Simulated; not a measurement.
# The perfect armchair BP nanoribbon (N = 3, H edges)

What gap, if any, does the armchair BP nanoribbon (N = 3, H edges) have, and how does it change under strain?

Method: DFT PBE, plane waves, PAW; relaxation of a wire's period, in the first sound run; inputs show where later runs differ.

### 1. The structure

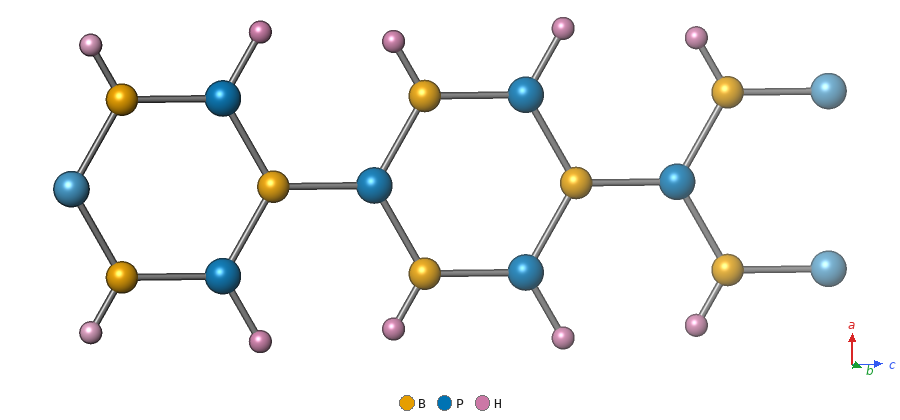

The cell as given, from the side, with the c axis across the page (boron orange, phosphorus blue, hydrogen pink). 1×1×2 cells are drawn. Some periodic images of atoms are drawn too.

The cell holds 10 atoms: 3 B, 3 P and 4 H. Its edges and angles: a = 12.612 Å, b = 7.000 Å, c = 5.580 Å, α = 90.0°, β = 90.0°, γ = 90.0°. Vacuum lies along a and b. The structure's axis is c.

### 2. Relaxing the period

Band widths follow the bond lengths, so the wire is relaxed first. The atoms and the third cell vector are free; the box across stays fixed as vacuum. A Fermi-Dirac smearing is set since the result may be a metal. The pressure printed is a third of the stress's trace over the whole box, vacuum included; only the stress along the axis is relaxed.

Contents of input.yaml:

```yaml
crystal:
  lattice:
    - [12.612, 0.0, 0.0]
    - [0.0, 7.0, 0.0]
    - [0.0, 0.0, 5.58]
  atoms:
    - { symbol: B, position: [0.372273633, 0.5, 0.0] }
    - { symbol: B, position: [0.627714047, 0.5, 0.0] }
    - { symbol: P, position: [0.372273633, 0.5, 0.333333333] }
    - { symbol: P, position: [0.627714047, 0.5, 0.333333333] }
    - { symbol: H, position: [0.277513479, 0.5, 0.456989247] }
    - { symbol: H, position: [0.7224742, 0.5, 0.456989247] }
    - { symbol: B, position: [0.49999384, 0.5, 0.5] }
    - { symbol: P, position: [0.49999384, 0.5, 0.833333333] }
    - { symbol: H, position: [0.293306838, 0.5, 0.896953405] }
    - { symbol: H, position: [0.706680842, 0.5, 0.896953405] }
kpoints:
  mp_grid: { grid: [1, 1, 15] }
scf:
  occupations: { method: fermi_dirac, width: 0.05 }
hamiltonian:
  xc: pbe
relax:
  cell: { fix: [a, b, alpha, beta, gamma] }
  max_steps: 45
  f_tol: 0.03
```

The run is started by

```
$ dft run input.yaml --threads 4 --pin off --max-ram 16384MiB --backend cpu --events-out ev --progress --plain --runs-dir out
```

Numbers of over 12 decimals in the logs are rounded to 6 here.

Log:

```text
Engine: dft, aarch64-unknown-linux-gnu
Pseudopotentials: kind: paw
Pseudopotential: B, paw, valence charge 3, recommended cutoff 420 eV (normal), B.paw
Pseudopotential: P, paw, valence charge 5, recommended cutoff 420 eV (normal), P.paw
Pseudopotential: H, paw, valence charge 1, recommended cutoff 420 eV (normal), H.paw
Functional definition: PBE
  parameter kappa = 0.804
  parameter beta = 0.066725
  exchange = pbe_x(kappa = kappa, mu = beta*pi^2/3)
  correlation = pbe_c(beta = beta)
Crystal: 10 atoms, lattice volume = 492.625 Å³
Basis set: ecut = 420 eV, 9595 PW (Γ), exchange–correlation on 180×96×80 points (8 copies of the dense FFT grid, shifted against one another)
Bands: 24, of which v1, the nominal top of the filled ones, is band 14 counted from 1 (13 counted from 0)
Symmetry: 4 space group operations
Space group: Pmm2 (ITA 25), of the structure as read, at distance tolerance 7.9e-5 Å
k-points: 8 of 15 (time reversal used)
Non-local potential: B, projectors of the file, l = 0: 2, l = 1: 2, l = 2: 1
Non-local potential: P, projectors of the file, l = 0: 2, l = 1: 2, l = 2: 2
Non-local potential: H, projectors of the file, l = 0: 2, l = 1: 1
PAW form: soft (Blöchl's): semilocal exchange-correlation on the pseudo side does not see the compensation charge
PAW one-centre angular grid: B, 110 points (default); XC on 64 Gauss nodes
PAW one-centre angular grid: P, 110 points (default); XC on 64 Gauss nodes
PAW one-centre angular grid: H, 110 points (default); XC on 64 Gauss nodes
Initial density: superposition of atomic densities (neutral atoms: chi_scale 0, normalization atom), corrected by the library's trained network
Initial wavefunctions: pseudopotential atomic-orbital guess
Functional: x = pbe(κ = 0.804, μ = 0.219515), c = pbe(β = 0.066725)
SCF iter   1: F=—  HF=-2797.538483 eV  |F-HF|=—  |Δ(HF+E_count)|=         —  Δρ=1.44e-3  dr2=2.22e-2  ethr=1.77e-3  ⟨swp⟩=9.4  Hψ=1428  notcnv=0  defer=8
preconditioner: auto → Resta (q_TF=auto, 1.692 Å⁻¹)  ε∞=1.8  [insulator: Δε(μ)=1.454 eV  Ē_g=9.926 eV  σ=0.050 eV  W_gap=1.00  n_scr=38 (ndim 8)  ℏωp=8.9 eV  f_vac=0.627  D(μ)=0.00/eV (n_scr^D=0)  ε∞_Penn≈1.8  vacuum switching on, ρ_ref=7.1e-3 e/Å³]
SCF iter   2: F=—  HF=-2797.548459 eV  |F-HF|=—  |Δ(HF+E_count)|=   9.98e-3  Δρ=6.95e-4  dr2=3.94e-3  ethr=7.92e-5  ⟨swp⟩=4.4  Hψ=436  notcnv=0  defer=23
SCF iter   3: F=—  HF=-2797.552206 eV  |F-HF|=—  |Δ(HF+E_count)|=   3.75e-3  Δρ=2.84e-4  dr2=7.96e-4  ethr=1.41e-5  ⟨swp⟩=3.5  Hψ=338  notcnv=0  defer=23
SCF iter   4: F=—  HF=-2797.553218 eV  |F-HF|=—  |Δ(HF+E_count)|=   1.01e-3  Δρ=8.38e-5  dr2=7.64e-5  ethr=2.84e-6  ⟨swp⟩=3.4  Hψ=338  notcnv=0  defer=23
SCF iter   5: F=—  HF=-2797.553165 eV  |F-HF|=—  |Δ(HF+E_count)|=   5.36e-5  Δρ=3.25e-5  dr2=6.79e-6  ethr=2.73e-7  ⟨swp⟩=2.5  Hψ=309  notcnv=0  defer=23
SCF iter   6: F=—  HF=-2797.553175 eV  |F-HF|=—  |Δ(HF+E_count)|=   1.05e-5  Δρ=9.52e-6  dr2=5.27e-7  ethr=2.43e-8  ⟨swp⟩=2.2  Hψ=269  notcnv=0  defer=23
SCF iter   7: F=-2797.553177 eV  HF=-2797.553177 eV  |F-HF|=1.44e-7  |Δ(HF+E_count)|=   1.45e-6  Δρ=2.59e-6  dr2=2.62e-8  ethr=3.57e-10  ⟨swp⟩=6.0  Hψ=675  notcnv=0
SCF 1 converged in 7 iterations: F = -2797.553177 eV  dr2 = 2.62e-8
  greatest PAW one-centre occupation: 0.775 electrons in one spin orbital (limit 2), on the P atom at site 7 (counted from 0), in its partial waves of l = 0
relax step   1: F+E_penalty+E_count = -2797.55317677 eV  Δ(F+E_penalty+E_count) = +0.000e0 eV  max|allowed force component| = 1.430e0 eV/Å  Δτ_max = 0.0000 Å  P = +0.106 GPa  Ω = 492.625 Å³  fix = [a, b, alpha, beta, gamma]  reactions: a +0.238, b +0.229 GPa  (7 SCF iters, dr2 threshold 1.00e-7 eV, accepted)
Crystal: 10 atoms, lattice volume = 496.750 Å³
Basis set: ecut = 420 eV, 9683 PW (Γ), exchange–correlation on 180×96×80 points (8 copies of the dense FFT grid, shifted against one another)
Initial density: handed on by an earlier stage of this run
Initial wavefunctions: those handed on with the density
iter 1 solved again at ethr=1.73e-4 eV; its pass at ethr=3.10e-3 eV (dr2=4.86e-2 eV) is discarded
SCF iter   1: F=—  HF=-2797.743479 eV  |F-HF|=—  |Δ(HF+E_count)|=         —  Δρ=4.14e-3  dr2=4.87e-2  ethr=1.73e-4  ⟨swp⟩=2.9  Hψ=1409  notcnv=0
preconditioner: auto → Resta (q_TF=auto, 1.689 Å⁻¹)  ε∞=1.8  [insulator: Δε(μ)=1.436 eV  Ē_g=9.974 eV  σ=0.050 eV  W_gap=1.00  n_scr=38 (ndim 8)  ℏωp=8.8 eV  f_vac=0.627  D(μ)=0.00/eV (n_scr^D=0)  ε∞_Penn≈1.8  vacuum switching on, ρ_ref=7.2e-3 e/Å³]
SCF iter   2: F=—  HF=-2797.735043 eV  |F-HF|=—  |Δ(HF+E_count)|=   8.44e-3  Δρ=1.93e-3  dr2=1.00e-2  ethr=1.73e-4  ⟨swp⟩=2.2  Hψ=259  notcnv=0
SCF iter   3: F=—  HF=-2797.734566 eV  |F-HF|=—  |Δ(HF+E_count)|=   4.77e-4  Δρ=4.98e-4  dr2=2.71e-3  ethr=3.57e-5  ⟨swp⟩=2.4  Hψ=319  notcnv=0
SCF iter   4: F=—  HF=-2797.733954 eV  |F-HF|=—  |Δ(HF+E_count)|=   6.12e-4  Δρ=1.18e-4  dr2=5.35e-5  ethr=9.68e-6  ⟨swp⟩=2.2  Hψ=269  notcnv=0
SCF iter   5: F=—  HF=-2797.733910 eV  |F-HF|=—  |Δ(HF+E_count)|=   4.42e-5  Δρ=3.47e-5  dr2=1.18e-5  ethr=1.91e-7  ⟨swp⟩=2.5  Hψ=321  notcnv=0
SCF iter   6: F=-2797.733908 eV  HF=-2797.733909 eV  |F-HF|=1.42e-7  |Δ(HF+E_count)|=   1.19e-6  Δρ=8.80e-6  dr2=4.79e-7  ethr=3.57e-9  ⟨swp⟩=4.0  Hψ=792  notcnv=0
SCF 2 converged in 6 iterations: F = -2797.733908 eV  dr2 = 4.79e-7
relax step   2: F+E_penalty+E_count = -2797.73390846 eV  Δ(F+E_penalty+E_count) = -1.807e-1 eV  max|allowed force component| = 4.384e-1 eV/Å  Δτ_max = 0.0682 Å  P = +0.015 GPa  Ω = 496.750 Å³  energy of the carried Pulay correction = -8.753e-4 eV  fix = [a, b, alpha, beta, gamma]  reactions: a +0.116, b +0.220 GPa  (6 SCF iters, dr2 threshold 1.00e-6 eV, accepted)
Crystal: 10 atoms, lattice volume = 497.029 Å³
Basis set: ecut = 420 eV, 9691 PW (Γ), exchange–correlation on 180×96×80 points (8 copies of the dense FFT grid, shifted against one another)
iter 1 solved again at ethr=3.26e-5 eV; its pass at ethr=3.10e-3 eV (dr2=9.14e-3 eV) is discarded
SCF iter   1: F=—  HF=-2797.755816 eV  |F-HF|=—  |Δ(HF+E_count)|=         —  Δρ=1.57e-3  dr2=1.07e-2  ethr=3.26e-5  ⟨swp⟩=3.8  Hψ=1215  notcnv=0
preconditioner: auto → Resta (q_TF=auto, 1.689 Å⁻¹)  ε∞=1.8  [insulator: Δε(μ)=1.444 eV  Ē_g=9.996 eV  σ=0.050 eV  W_gap=1.00  n_scr=38 (ndim 8)  ℏωp=8.8 eV  f_vac=0.625  D(μ)=0.00/eV (n_scr^D=0)  ε∞_Penn≈1.8  vacuum switching on, ρ_ref=7.2e-3 e/Å³]
SCF iter   2: F=—  HF=-2797.753470 eV  |F-HF|=—  |Δ(HF+E_count)|=   2.35e-3  Δρ=6.03e-4  dr2=1.11e-3  ethr=3.26e-5  ⟨swp⟩=2.2  Hψ=281  notcnv=0
SCF iter   3: F=—  HF=-2797.753355 eV  |F-HF|=—  |Δ(HF+E_count)|=   1.15e-4  Δρ=2.75e-4  dr2=2.13e-4  ethr=3.98e-6  ⟨swp⟩=2.5  Hψ=278  notcnv=0
SCF iter   4: F=—  HF=-2797.753293 eV  |F-HF|=—  |Δ(HF+E_count)|=   6.14e-5  Δρ=6.19e-5  dr2=3.24e-5  ethr=7.60e-7  ⟨swp⟩=2.9  Hψ=300  notcnv=0
SCF iter   5: F=—  HF=-2797.753288 eV  |F-HF|=—  |Δ(HF+E_count)|=   5.45e-6  Δρ=1.54e-5  dr2=1.24e-6  ethr=1.16e-7  ⟨swp⟩=2.4  Hψ=278  notcnv=0
SCF iter   6: F=-2797.753288 eV  HF=-2797.753288 eV  |F-HF|=5.97e-8  |Δ(HF+E_count)|=   3.29e-7  Δρ=4.75e-6  dr2=1.84e-7  ethr=3.57e-9  ⟨swp⟩=5.0  Hψ=632  notcnv=0
SCF 3 converged in 6 iterations: F = -2797.753288 eV  dr2 = 1.84e-7
relax step   3: F+E_penalty+E_count = -2797.75328822 eV  Δ(F+E_penalty+E_count) = -1.938e-2 eV  max|allowed force component| = 7.490e-2 eV/Å  Δτ_max = 0.0193 Å  P = +0.052 GPa  Ω = 497.029 Å³  energy of the carried Pulay correction = -9.343e-4 eV  fix = [a, b, alpha, beta, gamma]  reactions: a -0.011, b +0.217 GPa  (6 SCF iters, dr2 threshold 1.00e-6 eV, accepted)
[...]
relax step   4: F+E_penalty+E_count = -2797.75366431 eV  Δ(F+E_penalty+E_count) = -3.761e-4 eV  max|allowed force component| = 1.056e-2 eV/Å  Δτ_max = 0.0034 Å  P = +0.074 GPa  Ω = 496.908 Å³  energy of the carried Pulay correction = -9.088e-4 eV  fix = [a, b, alpha, beta, gamma]  reactions: a +0.001, b +0.216 GPa  (5 SCF iters, dr2 threshold 3.51e-7 eV, accepted)
Initial wavefunctions: pseudopotential atomic-orbital guess (no wavefunctions were taken with the density)
iter 1 solved again at ethr=1.55e-6 eV; its pass at ethr=3.10e-3 eV (dr2=4.34e-4 eV) is discarded
SCF iter   1: F=—  HF=-2797.753873 eV  |F-HF|=—  |Δ(HF+E_count)|=         —  Δρ=3.59e-5  dr2=2.78e-7  ethr=1.55e-6  ⟨swp⟩=4.0  Hψ=2023  notcnv=0
eigensolver tolerance schedule: the retry pair's looser diagonalisation over-reported the residual by 1560.08 of it (diagonalisation noise at 3.55 of the residual, at the tolerance the schedule requests for it); recorded, not acted on — ethr = c·dr2/N_el stays at c = 1.0e-1
preconditioner: auto → Resta (q_TF=auto, 1.689 Å⁻¹)  ε∞=1.8  [insulator: Δε(μ)=1.457 eV  Ē_g=9.998 eV  σ=0.050 eV  W_gap=1.00  n_scr=38 (ndim 8)  ℏωp=8.8 eV  f_vac=0.625  D(μ)=0.00/eV (n_scr^D=0)  ε∞_Penn≈1.8  vacuum switching on, ρ_ref=7.2e-3 e/Å³]
SCF iter   2: F=—  HF=-2797.754347 eV  |F-HF|=—  |Δ(HF+E_count)|=   4.74e-4  Δρ=1.80e-5  dr2=6.59e-8  ethr=9.92e-10  ⟨swp⟩=3.4  Hψ=405  notcnv=0
SCF iter   3: F=—  HF=-2797.754591 eV  |F-HF|=—  |Δ(HF+E_count)|=   2.44e-4  Δρ=4.87e-6  dr2=1.27e-8  ethr=2.36e-10  ⟨swp⟩=2.0  Hψ=304  notcnv=0
SCF iter   4: F=—  HF=-2797.754624 eV  |F-HF|=—  |Δ(HF+E_count)|=   3.25e-5  Δρ=6.68e-7  dr2=8.50e-10  ethr=4.52e-11  ⟨swp⟩=2.0  Hψ=296  notcnv=0
SCF iter   5: F=—  HF=-2797.754624 eV  |F-HF|=—  |Δ(HF+E_count)|=   6.17e-7  Δρ=1.34e-7  dr2=1.19e-10  ethr=3.04e-12  ⟨swp⟩=3.5  Hψ=360  notcnv=0
SCF iter   6: F=-2797.754624 eV  HF=-2797.754624 eV  |F-HF|=1.93e-9  |Δ(HF+E_count)|=   1.64e-9  Δρ=4.50e-8  dr2=1.60e-11  ethr=1.00e-12  ⟨swp⟩=5.5  Hψ=644  notcnv=0
SCF 5 converged in 6 iterations: F = -2797.754624 eV  dr2 = 1.60e-11
relax step   5: F+E_penalty+E_count = -2797.75462423 eV  Δ(F+E_penalty+E_count) = -9.599e-4 eV  max|allowed force component| = 1.075e-2 eV/Å  Δτ_max = 0.0000 Å  P = +0.075 GPa  Ω = 496.908 Å³  fix = [a, b, alpha, beta, gamma]  reactions: a -0.001, b +0.216 GPa  stress off target by 1.00e-2 GPa on what of the cell is left free  SCF on the basis re-selected at this cell (its energy is not comparable with the rows above)  (6 SCF iters)
basis re-selected at this cell: Δ(F+E_penalty+E_count) = -9.599e-4 eV, ΔP = +0.001 GPa vs the last step (what re-selecting the basis moved, of the pressure what is left beyond the Pulay correction that the steps carried, after the strain that the cell walked since its last selection, with what the two solves' SCF thresholds leave and, on support functions, any second-order correction that the steps lacked; it is no m [...]
SCF converged after 6 iterations
Free energy (F): -2797.754624 eV
Harris-Foulkes:  -2797.754624 eV  (|F-HF|=1.93e-9)
Internal energy: -2797.754624 eV  (E = F + TS)
E sigma→0 (E₀):  -2797.754624 eV
Entropy (-TS):   -0.000000 eV (-0.000 meV/atom)
Fermi energy:    -2.230451 eV
--- Per-component energies (eV) ---
  E_band       = -239.022225
  E_kinetic    = 407.637238
  E_local      = -2612.024471  (includes V_loc(G=0)·N_el)
  E_nonlocal   = 144.876367
  E_hartree    = 1095.997204
  E_xc         = -313.368061
  E_vxc        = -337.759054  (∫ρ·V_xc dr)
  E_paw        = -1946.530893  (= ΣΔE_a)
  E_vpaw       = -33.741703  (= ΣTr[D̂ρ^β])
  E_aug_tail   = -0.005048  (compensation charges beyond the density's cutoff)
  E_ewald      = 425.663039
  E_smearing   = -0.000000  (= −TS)
  E_closure    = -0.000000  (closes the sum)
  Σ components = -2797.754624   (vs F -2797.754624, Δ=0.00e0)
--- Forces (eV/Å), atoms counted from 1 ---
  atom   1  B      0.00433655    -0.00000000    -0.01075176
  atom   2  B     -0.00433655    -0.00000000    -0.01075176
  atom   3  P     -0.00251941     0.00000000     0.00871597
  atom   4  P      0.00251941     0.00000000     0.00871597
  atom   5  H      0.00171826     0.00000000    -0.00291450
  atom   6  H     -0.00171826     0.00000000    -0.00291450
  atom   7  B      0.00000000     0.00000000    -0.00380673
  atom   8  P     -0.00000000    -0.00000000     0.00439849
  atom   9  H     -0.00114657    -0.00000000     0.00465226
  atom  10  H      0.00114657    -0.00000000     0.00465226
  max |Σ_I F_I| component: 4.33e-6 eV/Å
--- Stress (GPa, compression-positive) ---
       -0.001019      -0.000000      -0.000000
       -0.000000       0.216055       0.000000
       -0.000000       0.000000       0.009998
  P = ⅓ Tr σ = 0.0750 GPa (0.750 kbar)
--- Relaxed structure (4 steps of the walk, 4 accepted, 1 SCFs on fresh bases) ---
  F+E_penalty+E_count = -2797.75462423 eV   max|allowed force component| = 1.075e-2 eV/Å   (the final SCF, on the basis selected at the relaxed cell)
  cell:  # Å, volume = 496.9085 Å³
    - [12.612, 0.0, 0.0]
    - [0.0, 7.0, 0.0]
    - [0.0, 0.0, 5.628522]
  atoms:
    - { symbol: B, position: [0.372912, 0.5, 0.00207916] }
    - { symbol: B, position: [0.627088, 0.5, 0.00207916] }
    - { symbol: P, position: [0.378176, 0.5, 0.325575] }
    - { symbol: P, position: [0.621824, 0.5, 0.325575] }
    - { symbol: H, position: [0.281455, 0.5, 0.451218] }
    - { symbol: H, position: [0.718545, 0.5, 0.451218] }
    - { symbol: B, position: [0.500000, 0.5, 0.505648] }
    - { symbol: P, position: [0.500000, 0.5, 0.839457] }
    - { symbol: H, position: [0.289162, 0.5, 0.902518] }
    - { symbol: H, position: [0.710838, 0.5, 0.902518] }
```

Run time: 13 s. Hardware: 4 threads of Arm Neoverse V1, shared host; peak memory 0.69 GiB; 46 s of CPU time.

Relaxation path:

| step | energy less that of the first step (eV) | largest force component (eV/Å) | pressure (GPa) | volume (Å³) |
| --- | --- | --- | --- | --- |
| 1 | 0.0000 | 1.4300 | 0.11 | 492.62 |
| 2 | -0.1807 | 0.4384 | 0.01 | 496.75 |
| 3 | -0.2001 | 0.0749 | 0.05 | 497.03 |
| 4 | -0.2005 | 0.0106 | 0.07 | 496.91 |
| 5* | -0.2014 | 0.0108 | 0.08 | 496.91 |

Relaxation steps marked * repeat the geometry before them on a plane-wave basis chosen anew for their cell, so energy and pressure can jump there.

The run keeps the 4 symmetry operations that it works with, so distortions that break them were not tested.

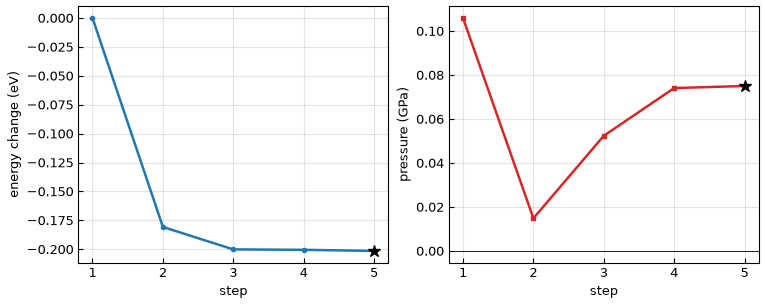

Energy and pressure along the relaxation. Stars mark steps on a basis chosen anew.

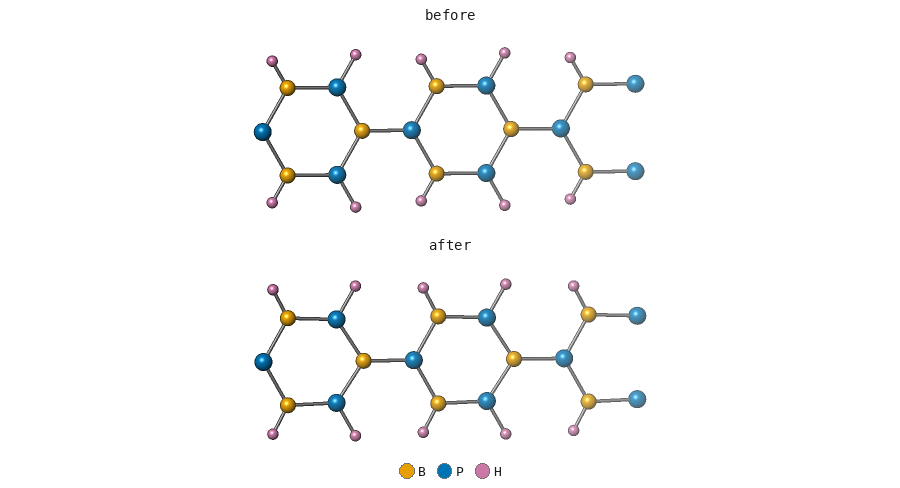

Before and after, at one scale.

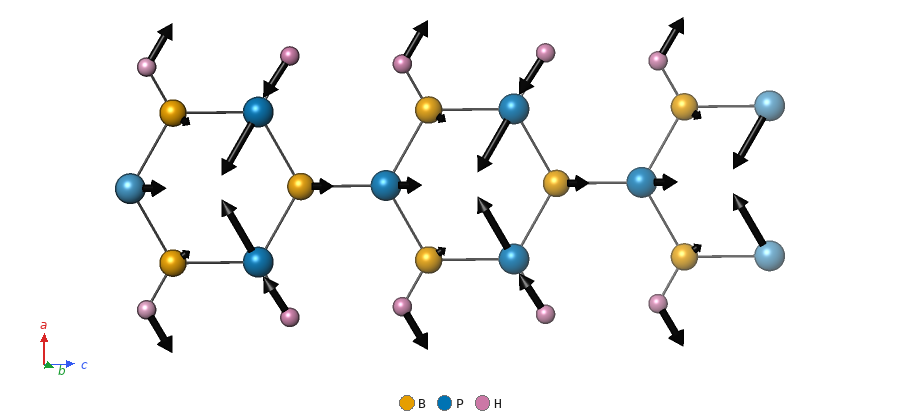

Displacements in the relaxation, exaggerated, measured against the changing cell; the longest in the cell stands for 0.09 Å. 1×1×2 cells are drawn. Some periodic images of atoms are drawn too.

| cell as run | before | after | change |
| --- | --- | --- | --- |
| c (Å) | 5.580 | 5.629 | +0.9 % |

The atoms that moved most (Å, along periodic axes as changes of fractional coordinates times the final cell, across vacuum about the mean position):

| atom | dx | dy | dz | length |
| --- | --- | --- | --- | --- |
| P4 | -0.074 | 0.000 | -0.044 | 0.086 |
| P3 | 0.074 | 0.000 | -0.044 | 0.086 |
| H9 | -0.052 | 0.000 | 0.031 | 0.061 |
| H10 | 0.052 | 0.000 | 0.031 | 0.061 |
| H5 | 0.050 | 0.000 | -0.032 | 0.059 |
| H6 | -0.050 | 0.000 | -0.032 | 0.059 |
| P8 | 0.000 | 0.000 | 0.034 | 0.034 |
| B7 | 0.000 | 0.000 | 0.032 | 0.032 |

This step gave:

| Property | Result |
| --- | --- |
| cell length along the wire | 5.629 Å |

The cell's length comes to 5.629 Å with spin left out.

(Continued in part 2 of 3.)

[Logs are printed without paths, hosts, clocks, repeated set-up lines and the standing remarks that a program may print on its own settings, such as how far it seeks lower states.]

[Hosts, paths, dates, database ids (printed as entryN), source tags and the programs' standing remarks are cut or masked in the printed files.]
